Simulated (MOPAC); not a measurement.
## Run report: SnNH3ClF, frequency calculation (part 1 of 2)

SnNH3ClF, computed with PM7, closed shell, dispersion built in (MOPAC 23.2.5).

The geometry was optimised with PM7.

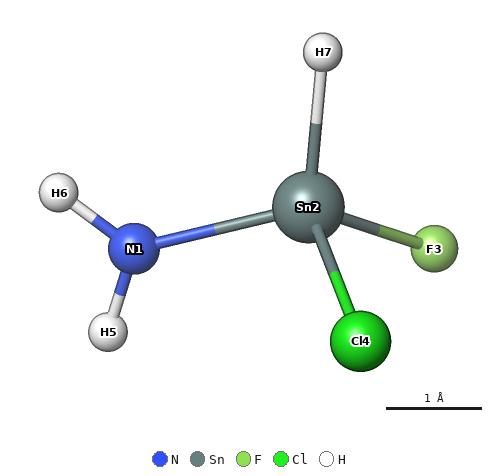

Fig. 1: The structure as given in the input (ball-and-stick view, seen at a tilt; atoms are numbered from 1 in the order of the input). Sticks mark near contacts.

### Summary

```tsv
quantity	value
outcome	converged
heat of formation	−87.88 kcal/mol
basis functions	24
zero-point energy	0.032749 hartree
wavenumbers, lowest and highest	115 and 2865 cm⁻¹
hardware	1 thread of Arm Neoverse V1, 24 GiB of memory available, shared host
peak memory	0.092 GiB
```

MOPAC's energies along a path are heats of formation.

### Input (calc.mop)
```
PM7 FORCE THERMO(200,600,200) AUX(PRECISION=9) THREADS=1
ClFH3NSn

N -0.644593 1 1.127792 1 0.191063 1
Sn 0.486063 1 -0.485969 1 0.034189 1
F 0.959726 1 -0.867003 1 -1.825045 1
Cl -0.797283 1 -2.330130 1 0.667648 1
H -1.466550 1 1.292626 1 -0.344774 1
H -0.513028 1 1.870705 1 0.836020 1
H 1.877582 1 -0.415651 1 1.042196 1
```

Launch command:
```bash
mopac calc.mop
```

### Log
```
MOPAC v23.2.5
PM7 CALCULATION RESULTS

 *  PM7        - The PM7 Hamiltonian to be used
 *  FORCE      - FORCE CALCULATION SPECIFIED
 *  THREADS=1  - MULTI-THREADING NOT USED
 *  AUX        - OUTPUT AUXILIARY INFORMATION
 *  THERMO     - THERMODYNAMIC QUANTITIES TO BE CALCULATED
PM7 FORCE THERMO(200,600,200) AUX(PRECISION=9) THREADS=1
 ClFH3NSn

   ATOM   CHEMICAL          X               Y               Z
  NUMBER   SYMBOL      (ANGSTROMS)     (ANGSTROMS)     (ANGSTROMS)

     1       N         -0.64459300  *   1.12779200  *   0.19106300  *
     2      Sn          0.48606300  *  -0.48596900  *   0.03418900  *
     3       F          0.95972600  *  -0.86700300  *  -1.82504500  *
     4      Cl         -0.79728300  *  -2.33013000  *   0.66764800  *
     5       H         -1.46655000  *   1.29262600  *  -0.34477400  *
     6       H         -0.51302800  *   1.87070500  *   0.83602000  *
     7       H          1.87758200  *  -0.41565100  *   1.04219600  *

          CARTESIAN COORDINATES

    NO.       ATOM           X           Y           Z

     1         N         -0.6446      1.1278      0.1911
     2        Sn          0.4861     -0.4860      0.0342
     3         F          0.9597     -0.8670     -1.8250
     4        Cl         -0.7973     -2.3301      0.6676
     5         H         -1.4666      1.2926     -0.3448
     6         H         -0.5130      1.8707      0.8360
     7         H          1.8776     -0.4157      1.0422

           Empirical Formula: H3 N Sn F Cl  =     7 atoms

      MOLECULAR POINT GROUP   :   C1

      RHF CALCULATION, NO. OF DOUBLY OCCUPIED LEVELS = 13

 ALL CONVERGERS ARE NOW FORCED ON
 SHIFT=10, PULAY ON, CAMP-KING ON
 AND ITERATION COUNTER RESET

          HEAT OF FORMATION =     -87.878409 KCALS/MOLE

          CARTESIAN COORDINATE DERIVATIVES

   NUMBER  ATOM         X            Y            Z

     1       N      0.001172     0.024735     0.004632
     2      Sn      0.006013    -0.002145    -0.020959
     3       F     -0.006121     0.001462    -0.001474
     4      Cl      0.001097     0.003420     0.006849
     5       H      0.005771    -0.004593    -0.005806
     6       H     -0.008786    -0.013574     0.009438
     7       H      0.000853    -0.009307     0.007319

 DIPOLE           X         Y         Z       TOTAL
 POINT-CHG.    -1.069    -3.401     4.573     5.798
 HYBRID        -1.308     1.456    -1.020     2.207
 SUM           -2.377    -1.946     3.552     4.696

          GRADIENT NORM =   0.04238

          TIME FOR SCF CALCULATION =    0.25

          TIME FOR DERIVATIVES     =    0.00

          MOLECULAR WEIGHT =  190.17

          ROTATIONAL CONSTANTS IN CM(-1)

          A =    0.13695744   B =    0.07853372   C =    0.05919136

           PRINCIPAL MOMENTS OF INERTIA IN UNITS OF 10**(-40)*GRAM-CM**2

          A =      204.3901   B =      356.4424   C =      472.9196

          ORIENTATION OF MOLECULE IN FORCE CALCULATION

    NO.       ATOM         X         Y         Z

     1          N      -2.0149   -0.0109    0.3729
     2         Sn      -0.0382   -0.0109    0.3729
     3          F       0.6913    1.8041    0.3729
     4         Cl       0.6830   -0.8975   -1.6625
     5          H      -2.5771    0.5149   -0.2574
     6          H      -2.5973   -0.5591    0.9607
     7          H       0.6203   -0.9598    1.6470

    FIRST DERIVATIVES WILL BE USED IN THE CALCULATION OF SECOND DERIVATIVES

          ESTIMATED TIME TO COMPLETE CALCULATION =       10.50 SECONDS

    FOR POINT-GROUP C1   THERE ARE   1 UNIQUE SYMMETRY FUNCTIONS.

 STEP:   1 TIME =     0.01 SECS, INTEGRAL =      0.01 TIME LEFT: 172799.74
 STEP:   2 TIME =     0.01 SECS, INTEGRAL =      0.02 TIME LEFT: 172799.73
 STEP:   3 TIME =     0.01 SECS, INTEGRAL =      0.02 TIME LEFT: 172799.73
 STEP:   4 TIME =     0.01 SECS, INTEGRAL =      0.03 TIME LEFT: 172799.72
 STEP:   5 TIME =     0.01 SECS, INTEGRAL =      0.04 TIME LEFT: 172799.71
 STEP:   6 TIME =     0.02 SECS, INTEGRAL =      0.05 TIME LEFT: 172799.70
 STEP:   7 TIME =     0.01 SECS, INTEGRAL =      0.06 TIME LEFT: 172799.69
 STEP:   8 TIME =     0.02 SECS, INTEGRAL =      0.08 TIME LEFT: 172799.67
 STEP:   9 TIME =     0.00 SECS, INTEGRAL =      0.08 TIME LEFT: 172799.67
 STEP:  10 TIME =     0.01 SECS, INTEGRAL =      0.09 TIME LEFT: 172799.66
 STEP:  11 TIME =     0.01 SECS, INTEGRAL =      0.09 TIME LEFT: 172799.66
 STEP:  12 TIME =     0.02 SECS, INTEGRAL =      0.11 TIME LEFT: 172799.64
 STEP:  13 TIME =     0.01 SECS, INTEGRAL =      0.12 TIME LEFT: 172799.63
 STEP:  14 TIME =     0.01 SECS, INTEGRAL =      0.12 TIME LEFT: 172799.62
 STEP:  15 TIME =     0.01 SECS, INTEGRAL =      0.13 TIME LEFT: 172799.62
 STEP:  16 TIME =     0.01 SECS, INTEGRAL =      0.14 TIME LEFT: 172799.61
 STEP:  17 TIME =     0.01 SECS, INTEGRAL =      0.15 TIME LEFT: 172799.60
 STEP:  18 TIME =     0.01 SECS, INTEGRAL =      0.16 TIME LEFT: 172799.59
 STEP:  19 TIME =     0.01 SECS, INTEGRAL =      0.16 TIME LEFT: 172799.59
 STEP:  20 TIME =     0.01 SECS, INTEGRAL =      0.17 TIME LEFT: 172799.58
 STEP:  21 TIME =     0.01 SECS, INTEGRAL =      0.18 TIME LEFT: 172799.57

(To convert to Hartree/Bohr^2, multiply by (10^(-21) x N x a0^2)/(4.184 x 627.51) =  0.0642)

           FORCE MATRIX IN MILLIDYNES/ANGSTROM

                  N  1      Sn  2       F  3      Cl  4       H  5       H  6
 ------------------------------------------------------------------------------
     N    1   9.257193
    Sn    2   2.977828   8.687024
     F    3   0.142924   3.815209   3.901653
    Cl    4   0.127680   2.502271   0.083680   2.603810
     H    5   4.029508   0.510892   0.023838   0.016362   4.581936
     H    6   4.052833   0.490652   0.020160   0.022606   0.701196   4.603258
     H    7   0.157960   3.058179   0.105170   0.091210   0.035458   0.023240

                  H  7
 ------------------
     H    7   3.059441

          HEAT OF FORMATION =     -87.878409 KCALS/MOLE

          ZERO POINT ENERGY      20.550 KCAL/MOL

           NORMAL COORDINATE ANALYSIS (Total motion = 1 Angstrom)

   Root No.       1         2         3         4         5         6         7         8

                 1 A       2 A       3 A       4 A       5 A       6 A       7 A       8 A

                 115.5     133.9     150.5     204.4     396.9     424.0     575.1     600.8

           1    0.0307   -0.0081   -0.0287    0.0031    0.0204    0.0050   -0.0055    0.0028
           2   -0.0699    0.0771   -0.1542   -0.0063   -0.0478   -0.0687    0.0027    0.0042
           3   -0.1198    0.1515    0.0586   -0.0075   -0.0432   -0.0570    0.0055   -0.0062
           4    0.0331   -0.0076   -0.0261    0.0009    0.0149   -0.0050    0.0026   -0.0072
           5    0.0293    0.0002    0.0318   -0.0018   -0.0162    0.0064   -0.0053    0.0005
           6   -0.0125   -0.0369   -0.0185   -0.0040   -0.0460    0.0133   -0.0059    0.0009
           7   -0.0581   -0.0532    0.1552   -0.0046   -0.0019    0.0086    0.0023    0.0024
           8    0.0659    0.0186   -0.0403    0.0030   -0.0103    0.0070   -0.0131   -0.0224
           9    0.1968    0.0930    0.0378    0.0215   -0.0014   -0.0043    0.0138    0.0097
          10   -0.0939    0.0572    0.0172   -0.0014   -0.0582    0.0107   -0.0041    0.0026
          11   -0.0986   -0.0468   -0.0108    0.0010    0.0672   -0.0158    0.0066   -0.0013
          12   -0.0058    0.0031    0.0153   -0.0010    0.1623   -0.0352   -0.0052    0.0018
          13    0.0413   -0.0575   -0.1276   -0.0005   -0.0029   -0.0056   -0.0212    0.0933
          14   -0.0663    0.1861   -0.2632   -0.2570    0.3032    0.3948    0.0604    0.0533
          15   -0.1257    0.2879    0.0583   -0.2130    0.2735    0.3412    0.0697   -0.0535
          16    0.0270    0.0342    0.0709   -0.0020    0.0204   -0.0157    0.0109   -0.0842
          17   -0.1764    0.0489   -0.2267    0.4069    0.1428    0.2365   -0.0596    0.0425
          18   -0.2232    0.1678    0.0923    0.3719    0.1322    0.2045   -0.0360   -0.0616
          19    0.0088    0.0178   -0.0027   -0.0045    0.0214   -0.0030   -0.1235    0.6592
          20   -0.0042   -0.0333    0.0215    0.0612   -0.0402   -0.0073    0.5949    0.2615
          21   -0.0246   -0.0748   -0.0386    0.0451   -0.0679    0.0023    0.5046   -0.1464

   Root No.       9        10        11        12        13        14        15

                 9 A      10 A      11 A      12 A      13 A      14 A      15 A

                 633.1     679.3     872.0    1649.9    2274.6    2800.5    2864.8

           1   -0.1080    0.2975    0.0004   -0.0500   -0.0004   -0.0015    0.0337
           2    0.0008    0.0032    0.0438   -0.0013   -0.0003    0.0350    0.0029
           3    0.0067    0.0081   -0.0505   -0.0007    0.0003   -0.0398   -0.0016
           4   -0.0112   -0.0421   -0.0009   -0.0007   -0.0032   -0.0000    0.0003
           5   -0.0612   -0.0079   -0.0036   -0.0000    0.0046    0.0001    0.0000
           6   -0.0014   -0.0013    0.0038   -0.0001   -0.0062   -0.0001   -0.0000
           7    0.1524    0.0196   -0.0002    0.0002    0.0001   -0.0000   -0.0001
           8    0.3726    0.0474    0.0028    0.0003    0.0001    0.0000   -0.0001
           9    0.0022    0.0018   -0.0002    0.0000    0.0000   -0.0000    0.0000
          10   -0.0005   -0.0007   -0.0002    0.0000   -0.0000   -0.0000   -0.0000
          11    0.0017    0.0003    0.0000    0.0000    0.0001    0.0000    0.0000
          12    0.0031    0.0007   -0.0004    0.0001    0.0000   -0.0000    0.0001
          13   -0.0369    0.2690   -0.3483    0.3950    0.0049    0.2987   -0.2268
          14    0.0257   -0.0275   -0.1227    0.1813    0.0035   -0.2611    0.2521
          15   -0.0363   -0.0159    0.1502   -0.1897   -0.0044    0.3125   -0.2975
          16   -0.1645    0.2627    0.3503    0.3831    0.0035   -0.2728   -0.2740
          17   -0.0016   -0.0297   -0.1383   -0.1678   -0.0014   -0.2361   -0.2937
          18   -0.0587   -0.0344    0.1534    0.2082    0.0025    0.2530    0.3196
          19    0.1682   -0.0521    0.1123   -0.0062    0.3718    0.0005   -0.0011
          20    0.0890    0.0326    0.0262    0.0024   -0.5399   -0.0006    0.0005
          21    0.0170    0.0329   -0.0300   -0.0035    0.7269    0.0008   -0.0005

           MASS-WEIGHTED COORDINATE ANALYSIS (NORMAL COORDINATES)

   Root No.       1         2         3         4         5         6         7         8

                 1 A       2 A       3 A       4 A       5 A       6 A       7 A       8 A

                 115.5     133.9     150.5     204.4     396.9     424.0     575.1     600.8

           1    0.0778   -0.0283   -0.0930    0.0175    0.0569    0.0249   -0.0254    0.0140
           2   -0.1772    0.2687   -0.5005   -0.0357   -0.1333   -0.3393    0.0123    0.0206
           3   -0.3038    0.5279    0.1900   -0.0423   -0.1204   -0.2817    0.0253   -0.0304
           4    0.2440   -0.0767   -0.2465    0.0140    0.1213   -0.0713    0.0354   -0.1032
           5    0.2159    0.0018    0.3008   -0.0300   -0.1317    0.0923   -0.0703    0.0067
           6   -0.0919   -0.3745   -0.1746   -0.0655   -0.3735    0.1911   -0.0787    0.0126
           7   -0.1714   -0.2158    0.5867   -0.0304   -0.0062    0.0493    0.0121    0.0140
           8    0.1947    0.0756   -0.1522    0.0194   -0.0334    0.0402   -0.0702   -0.1290
           9    0.5812    0.3775    0.1427    0.1414   -0.0044   -0.0250    0.0739    0.0555
          10   -0.3788    0.3169    0.0887   -0.0125   -0.2581    0.0841   -0.0299    0.0206
          11   -0.3979   -0.2592   -0.0556    0.0090    0.2981   -0.1245    0.0484   -0.0105
          12   -0.0236    0.0171    0.0790   -0.0092    0.7196   -0.2769   -0.0379    0.0139
          13    0.0281   -0.0538   -0.1111   -0.0008   -0.0022   -0.0075   -0.0262    0.1236
          14   -0.0451    0.1740   -0.2291   -0.3900    0.2267    0.5233    0.0746    0.0705
          15   -0.0855    0.2691    0.0508   -0.3232    0.2045    0.4523    0.0860   -0.0709
          16    0.0183    0.0320    0.0618   -0.0031    0.0153   -0.0208    0.0135   -0.1114
          17   -0.1200    0.0457   -0.1973    0.6174    0.1068    0.3135   -0.0736    0.0562
          18   -0.1518    0.1568    0.0803    0.5644    0.0989    0.2711   -0.0445   -0.0816
          19    0.0060    0.0167   -0.0024   -0.0068    0.0160   -0.0039   -0.1524    0.8729
          20   -0.0028   -0.0312    0.0188    0.0928   -0.0301   -0.0097    0.7341    0.3463
          21   -0.0167   -0.0699   -0.0336    0.0684   -0.0508    0.0031    0.6226   -0.1939

   Root No.       9        10        11        12        13        14        15

                 9 A      10 A      11 A      12 A      13 A      14 A      15 A

                 633.1     679.3     872.0    1649.9    2274.6    2800.5    2864.8
```

Time and hardware: the MOPAC run behind this (7 atoms in its input) needed 0.46 s of wall time on one thread of Arm Neoverse V1. The machine was shared with other jobs, which can slow a run.
